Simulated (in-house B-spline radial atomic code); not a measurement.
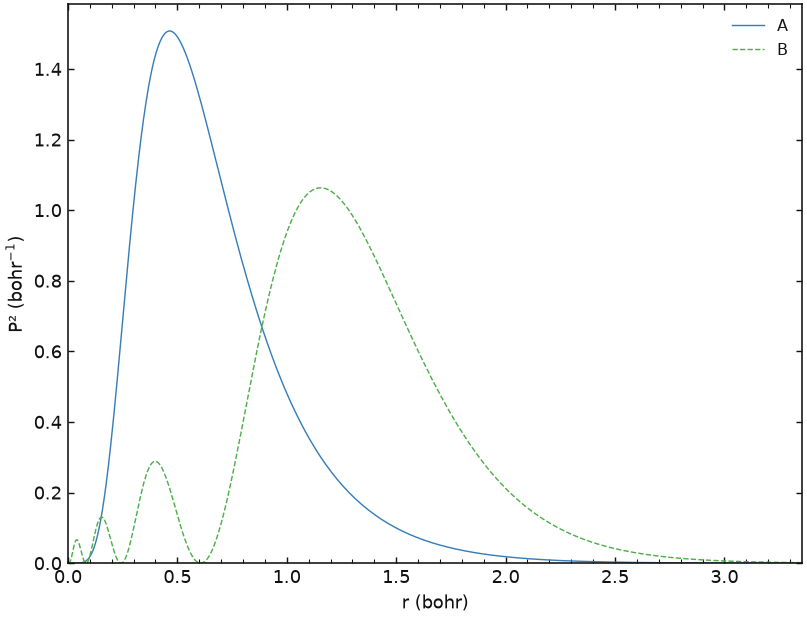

The lutetium ion Lu⁵⁺ in the configuration [Kr] 4d10 4f13 5s2 5p5 (high spin). Computed with an in-house B-spline radial code: scalar-relativistic (spin-free one-electron X2C) LDA (Slater, VWN5), spin-polarised, spherical fractional occupations, Fermi nucleus, basis-set limit. Radial functions and radii carry no picture-change correction.

The plot shows the radial probability densities P² of 4f up and 5p up.

Which curve belongs to which orbital?

A is 4f up; B is 5p up. 4f up: outer maximum at 0.464 bohr, ⟨r⟩ = 0.674 bohr, 0 nodes, eigenvalue −76.3 eV; 5p up: outer maximum at 1.16 bohr, ⟨r⟩ = 1.29 bohr, 3 nodes, eigenvalue −91.8 eV.

Time and hardware: the calculation behind this took 0.34 s of wall time on one thread (processor not recorded).
